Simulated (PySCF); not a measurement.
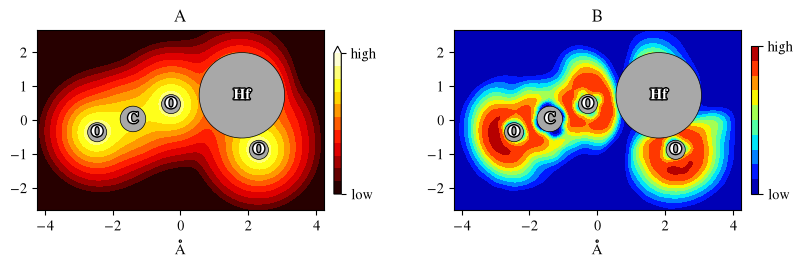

CHfO$_{3}$ (charge +2): 2 fields on the molecular plane, with unlabelled colour scales. Grey discs cover the atomic cores.

Core potentials replace the inner electrons of Hf.

Method: RKS PBE0, Hf def2-SVP with ECP60, O def2-SVP, C def2-SVP; non-relativistic Hamiltonian with scalar-relativistic core potentials where named; density fitting in PySCF.

### Match the panels to the quantities (electron density and electron localisation function).

Panel A: electron density. Panel B: electron localisation function. From the grid: C–O (1.13 Å): the density is about 3.9 e/Å³ at the midpoint; the ELF peaks at about 0.85 between the atoms: a multiple bond. Hf–O (1.68 Å): the density is about 1.9 e/Å³ at the midpoint; the ELF peaks at about 0.80 in the valence shell of O, 0.5 Å from its nucleus, and drops to about 0.35 between the two atoms.

Run time: the PySCF run behind this (5 atoms in its input) needed 5.5 s (wall time) on 2 threads of Intel Xeon 6975P-C (Granite Rapids). The host was shared with other jobs.
